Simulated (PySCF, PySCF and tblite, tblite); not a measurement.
# C3H3FN2Se: a path driven as rotation about a bond, and NMR exchange, part 2 of 2

PySCF and tblite. Atoms count from 0.

### 8 Shieldings, start: PBE0/pcSseg-1

The job: settings as JSON, then the geometry in Å.

```
{"job": {"kind": "nmr", "xc": "PBE0", "basis": "pcSseg-1", "pop": false}, "charge": 0, "multiplicity": 1}
N     -1.597879     0.036981    -0.038541
C     -0.203496     0.006329    -0.050449
C      0.583957    -1.147103     0.307676
N      1.888137    -1.114634     0.217592
Se     2.424616     0.517924    -0.416442
C      0.614241     1.025893    -0.466572
F      0.182079     2.227208    -0.855566
H     -2.016187    -0.445125     0.751914
H     -1.982631     0.972390    -0.134088
H      0.116045    -2.075209     0.661947
```

Log:

```text
coarse grid: 45832 points
cycle   1  E = -2725.9832606838  dE =  2.325e-01  |g| = 8.632e-01  |ddm| = 3.452e+00
cycle   2  E = -2725.8452679658  dE =  1.380e-01  |g| = 1.060e+00  |ddm| = 1.250e+00
cycle   3  E = -2726.0138623526  dE = -1.686e-01  |g| = 3.986e-01  |ddm| = 1.120e+00
cycle   4  E = -2726.0504006224  dE = -3.654e-02  |g| = 1.286e-01  |ddm| = 4.337e-01
cycle   5  E = -2726.0536797379  dE = -3.279e-03  |g| = 3.175e-02  |ddm| = 1.368e-01
cycle   6  E = -2726.0538530357  dE = -1.733e-04  |g| = 1.068e-02  |ddm| = 3.068e-02
cycle   7  E = -2726.0538748182  dE = -2.178e-05  |g| = 4.096e-03  |ddm| = 1.137e-02
cycle   8  E = -2726.0538782101  dE = -3.392e-06  |g| = 8.016e-04  |ddm| = 3.975e-03
final grid: 96408 points
cycle   9  E = -2726.0538334701  dE =  2.926e-07  |g| = 1.420e-03  |ddm| = 2.600e-03
cycle  10  E = -2726.0538320048  dE =  1.465e-06  |g| = 2.850e-03  |ddm| = 4.198e-03
cycle  11  E = -2726.0538339271  dE = -1.922e-06  |g| = 3.381e-04  |ddm| = 2.758e-03
cycle  12  E = -2726.0538339501  dE = -2.301e-08  |g| = 5.319e-05  |ddm| = 3.137e-04
cycle  13  E = -2726.0538339508  dE = -6.880e-10  |g| = 1.249e-05  |ddm| = 5.574e-05
converged SCF energy = -2726.0538339508

GIAO shielding tensors (ppm)
atom      isotropic    diamagn.    paramagn.     s11        s22        s33       span
  0 N      211.611     316.363    -104.752    177.837    214.639    242.358     64.521
  1 C       53.570     253.979    -200.409    -11.663     47.525    124.848    136.511
  2 C       23.386     247.482    -224.097    -60.852     23.010    108.000    168.852
  3 N      -93.207     324.818    -418.026   -298.057   -158.476    176.911    474.968
  4 Se     801.614    2996.889   -2195.276     83.594   1036.575   1284.672   1201.078
  5 C        4.779     248.545    -243.765    -47.218     11.203     50.352     97.570
  6 F      317.192     471.546    -154.354    205.575    283.237    462.762    257.187
  7 H       28.593      30.797      -2.204     21.547     26.270     37.964     16.417
  8 H       28.451      31.143      -2.692     20.948     28.513     35.894     14.946
  9 H       23.003      28.110      -5.108     19.968     23.839     25.201      5.233
```

Run time: 15 s. Hardware: 1 thread of Arm Neoverse V1, shared host; peak memory 0.83 GiB.

Key values: HOMO -6.32 eV, LUMO -0.99 eV; dipole 2.60 D.

### 9 Shieldings, saddle of leg 1: PBE0/pcSseg-1

The job: settings as JSON, then the geometry in Å.

```
{"job": {"kind": "nmr", "xc": "PBE0", "basis": "pcSseg-1", "pop": false}, "charge": 0, "multiplicity": 1}
N     -1.612389    -0.055581     0.182503
C     -0.199475    -0.052811     0.032805
C      0.619893    -1.224553     0.204221
N      1.916262    -1.159051     0.051781
Se     2.393860     0.566695    -0.379975
C      0.578392     1.030937    -0.288509
F      0.117720     2.254848    -0.507809
H     -1.908609     0.588821     0.915626
H     -2.076121     0.241194    -0.676195
H      0.170466    -2.190498     0.465550
```

Log:

```text
coarse grid: 45832 points
cycle   1  E = -2725.9743441762  dE =  2.141e-01  |g| = 8.770e-01  |ddm| = 3.426e+00
cycle   2  E = -2725.8236679560  dE =  1.507e-01  |g| = 1.093e+00  |ddm| = 1.373e+00
cycle   3  E = -2726.0132825087  dE = -1.896e-01  |g| = 3.865e-01  |ddm| = 1.179e+00
cycle   4  E = -2726.0471542341  dE = -3.387e-02  |g| = 1.292e-01  |ddm| = 4.134e-01
cycle   5  E = -2726.0503943162  dE = -3.240e-03  |g| = 3.373e-02  |ddm| = 1.356e-01
cycle   6  E = -2726.0506094428  dE = -2.151e-04  |g| = 1.146e-02  |ddm| = 3.476e-02
cycle   7  E = -2726.0506373284  dE = -2.789e-05  |g| = 3.946e-03  |ddm| = 1.247e-02
cycle   8  E = -2726.0506400484  dE = -2.720e-06  |g| = 7.238e-04  |ddm| = 3.653e-03
final grid: 96408 points
cycle   9  E = -2726.0506839521  dE =  1.684e-07  |g| = 1.196e-03  |ddm| = 2.271e-03
cycle  10  E = -2726.0506830646  dE =  8.875e-07  |g| = 2.266e-03  |ddm| = 3.386e-03
cycle  11  E = -2726.0506842617  dE = -1.197e-06  |g| = 3.139e-04  |ddm| = 2.248e-03
cycle  12  E = -2726.0506842817  dE = -1.997e-08  |g| = 4.581e-05  |ddm| = 2.707e-04
cycle  13  E = -2726.0506842822  dE = -4.920e-10  |g| = 1.176e-05  |ddm| = 5.062e-05
converged SCF energy = -2726.0506842822

GIAO shielding tensors (ppm)
atom      isotropic    diamagn.    paramagn.     s11        s22        s33       span
  0 N      239.138     314.436     -75.298    186.281    253.664    277.470     91.189
  1 C       55.244     253.522    -198.278     -4.518     61.159    109.091    113.608
  2 C       12.661     246.241    -233.580    -76.155      8.518    105.622    181.777
  3 N      -89.589     324.707    -414.296   -300.317   -140.746    172.297    472.614
  4 Se     808.895    2997.297   -2188.402    179.666   1066.304   1180.715   1001.049
  5 C      -16.216     249.835    -266.052   -100.687     -0.044     52.082    152.769
  6 F      279.844     471.724    -191.880    146.254    233.470    459.807    313.553
  7 H       29.432      30.421      -0.989     22.697     26.139     39.462     16.765
  8 H       29.430      30.423      -0.993     22.685     26.153     39.453     16.768
  9 H       22.643      27.465      -4.822     20.088     23.625     24.216      4.128
```

Run time: 15 s. Hardware: 1 thread of Arm Neoverse V1, shared host; peak memory 0.84 GiB.

Key values: HOMO -7.38 eV, LUMO -1.17 eV; dipole 2.32 D.

### 10 Single-point energy: PBE0/pcSseg-1

The job: settings as JSON, then the geometry in Å.

```
{"job": {"kind": "sp", "xc": "PBE0", "basis": "pcSseg-1", "pop": false}, "charge": 0, "multiplicity": 1}
N     -1.608553    -0.023943     0.175873
C     -0.198730    -0.086143     0.040240
C      0.646650    -1.243704     0.205584
N      1.940772    -1.157486     0.048712
Se     2.382308     0.577109    -0.380932
C      0.557827     1.013925    -0.282478
F      0.099347     2.230395    -0.500504
H     -2.078992    -0.639926    -0.485985
H     -1.910047    -0.289592     1.112504
H      0.225817    -2.224376     0.467097
```

Log:

```text
coarse grid: 45832 points
cycle   1  E = -2725.9759594628  dE =  2.215e-01  |g| = 8.696e-01  |ddm| = 3.451e+00
cycle   2  E = -2725.8587361496  dE =  1.172e-01  |g| = 1.029e+00  |ddm| = 1.347e+00
cycle   3  E = -2726.0154090530  dE = -1.567e-01  |g| = 3.718e-01  |ddm| = 1.071e+00
cycle   4  E = -2726.0454587529  dE = -3.005e-02  |g| = 1.304e-01  |ddm| = 4.014e-01
cycle   5  E = -2726.0489439517  dE = -3.485e-03  |g| = 2.914e-02  |ddm| = 1.369e-01
cycle   6  E = -2726.0490925998  dE = -1.486e-04  |g| = 8.827e-03  |ddm| = 2.781e-02
cycle   7  E = -2726.0491079351  dE = -1.534e-05  |g| = 3.631e-03  |ddm| = 9.831e-03
cycle   8  E = -2726.0491105978  dE = -2.663e-06  |g| = 7.414e-04  |ddm| = 3.601e-03
final grid: 96408 points
cycle   9  E = -2726.0491617218  dE =  1.907e-07  |g| = 1.257e-03  |ddm| = 2.399e-03
cycle  10  E = -2726.0491608673  dE =  8.545e-07  |g| = 2.292e-03  |ddm| = 3.389e-03
cycle  11  E = -2726.0491620568  dE = -1.189e-06  |g| = 2.534e-04  |ddm| = 2.218e-03
cycle  12  E = -2726.0491620697  dE = -1.292e-08  |g| = 5.044e-05  |ddm| = 2.286e-04
cycle  13  E = -2726.0491620703  dE = -5.871e-10  |g| = 1.062e-05  |ddm| = 5.176e-05
converged SCF energy = -2726.0491620703
```

Run time: 7.3 s. Hardware: 1 thread of Arm Neoverse V1, shared host; peak memory 0.61 GiB.

This run: HOMO -7.36 eV, LUMO -1.11 eV; dipole 1.81 D.

### 11 The path in numbers

The job: settings as JSON, then the geometry in Å.

```
{"job": {"smiles": "Nc1cn[se]c1F", "charge": 0, "mult": 1, "motion": "rotation", "what": "aryl amine", "atoms": [1, 0], "drives": [{"terms": [["t", [2, 1, 0, 7], 0.25], ["t", [2, 1, 0, 8], 0.25], ["t", [5, 1, 0, 7], 0.25], ["t", [5, 1, 0, 8], 0.25]], "by": 180, "n": 12}], "flip": [1, 0], "study": "path", "level": {"kind": "nmr", "xc": "PBE0", "basis": "pcSseg-1"}, "fields": [200, 250, 600], "first": 1, "seed": 312, "refine": {"xc": "B3LYP", "basis": "def2-SVP"}, "kind": "path"}, "charge": 0, "multiplicity": 1}
N     -1.585008     0.059354    -0.015791
C     -0.207509     0.016318    -0.031131
C      0.567272    -1.123440     0.323827
N      1.860283    -1.080992     0.198080
Se     2.410649     0.486910    -0.439255
C      0.628206     1.014477    -0.467110
F      0.228085     2.228790    -0.875389
H     -2.030127    -0.546096     0.655189
H     -1.987244     0.982797    -0.068850
H      0.124275    -2.033464     0.697901
```

Log:

```text
stationary points (kcal/mol above the start)
  n  kind          group   xTB      DFT    lowest mode
  0  minimum      C1       0.00     0.00     166.6
  1  saddle       Cs       6.21     1.97    -322.1
  2  saddle       Cs       7.23     2.94    -293.9
  3  minimum      C1      -0.00     0.00     166.6

GFN2-xTB energies: T/K, barrier G, reaction G (kcal/mol), k forward, k back (1/s)
 150.00     5.92     0.00   7.74e+03   7.82e+03
 200.00     5.95     0.00    1.4e+06   1.41e+06
 250.00     6.01     0.00   3.25e+07   3.27e+07
 298.15     6.09     0.00   2.51e+08   2.53e+08
 350.00     6.19     0.00   1.22e+09   1.23e+09
 400.00     6.31     0.00   3.81e+09   3.83e+09
 500.00     6.58     0.00   1.88e+10   1.89e+10

B3LYP-D3(BJ)/def2-SVP energies: T/K, barrier G, reaction G (kcal/mol), k forward, k back (1/s)
 150.00     2.50     0.00   7.41e+08   7.49e+08
 200.00     2.54     0.00   7.66e+09   7.72e+09
 250.00     2.60     0.00    3.2e+10   3.22e+10
 298.15     2.67     0.00   8.14e+10   8.19e+10
 350.00     2.78     0.00   1.68e+11   1.69e+11
 400.00     2.89     0.00   2.84e+11   2.86e+11
 500.00     3.16     0.00   5.95e+11   5.98e+11

PBE0/pcSseg-1 + D3(BJ) energies: T/K, barrier G, reaction G (kcal/mol), k forward, k back (1/s)
 150.00     1.68     0.00   1.17e+10   1.18e+10
 200.00     1.71     0.00   6.07e+10   6.12e+10
 250.00     1.77     0.00   1.67e+11   1.69e+11
 298.15     1.85     0.00   3.26e+11   3.28e+11
 350.00     1.95     0.00   5.49e+11   5.52e+11
 400.00     2.07     0.00      8e+11   8.04e+11
 500.00     2.34     0.00   1.36e+12   1.37e+12
```

Barriers by level (kcal/mol; entropies in cal/(mol K)). Zero-point and thermal terms come from xTB in every row. ΔG‡ leaves symmetry out; the rate counts one path and all 2 saddles; effective ΔG‡, where given, is the barrier that would give that rate by Eyring's equation alone:

```csv
level,ΔE‡,with zero-point,ΔH‡,ΔS‡,ΔG‡ (298 K),ΔE of reaction,k at 298 K (1/s),effective ΔG‡
GFN2-xTB,6.21,5.90,5.56,-1.8,6.09,0.00,2.5e+08,5.99
B3LYP-D3(BJ)/def2-SVP,2.80,2.48,2.14,-1.8,2.67,0.00,8.1e+10,2.57
PBE0/pcSseg-1 + D3(BJ),1.97,1.66,1.32,-1.8,1.85,0.00,3.3e+11,1.75
```

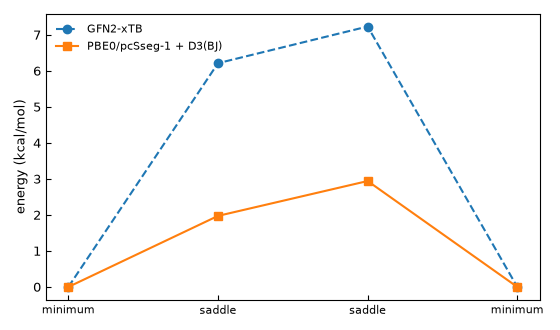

The xTB stationary points, at both levels.

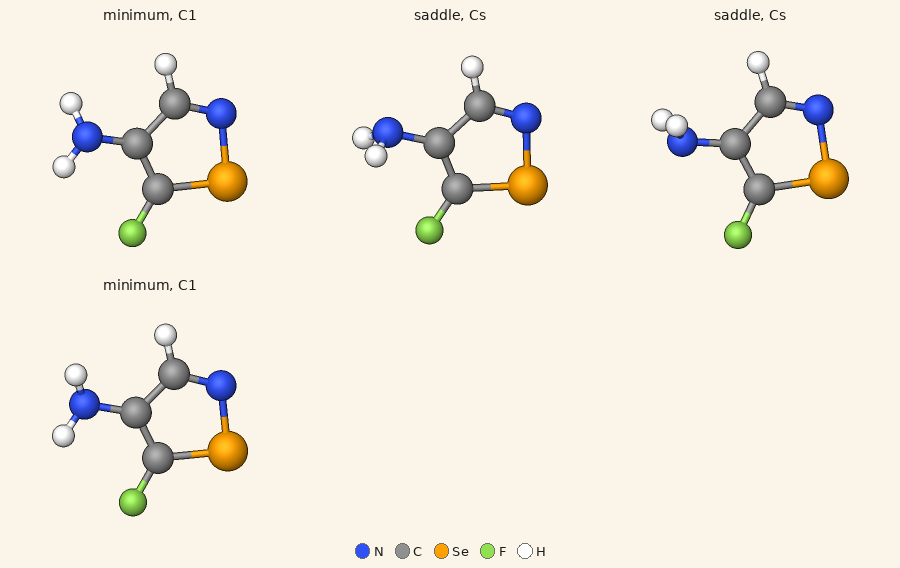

The stationary points in order.

Sites that the driver pairs across this motion, and where their lines would merge (no couplings; faster rotations or exchange between molecules can average them sooner):

```csv
nucleus,sites: shielding (ppm),proton frequency (MHz),spread (Hz),coalescence (K),lines at 298 K
1H,H7: 28.59; H8: 28.45,200,28,below 40,1
1H,H7: 28.59; H8: 28.45,250,36,below 40,1
1H,H7: 28.59; H8: 28.45,600,85,below 40,1
```

### 12 Results

What follows sums up all 2 parts.

| quantity | value |
| --- | --- |
| barrier (PBE0/pcSseg-1 + D3(BJ)) | ΔE‡ 2.0, ΔG‡(298 K) 1.9 kcal/mol |
| barrier (GFN2-xTB) | ΔE‡ 6.2 kcal/mol |
| rate at 298 K | 3.3e+11 s⁻¹ |
| end of the path | the start, renumbered or mirrored |

What this shows: DFT puts the top 2.0 kcal/mol above the start (xTB: 6.2); the rate from the DFT barrier is 3.3e+11 s⁻¹ at 298 K. An error of 1.4 kcal/mol changes that rate tenfold.
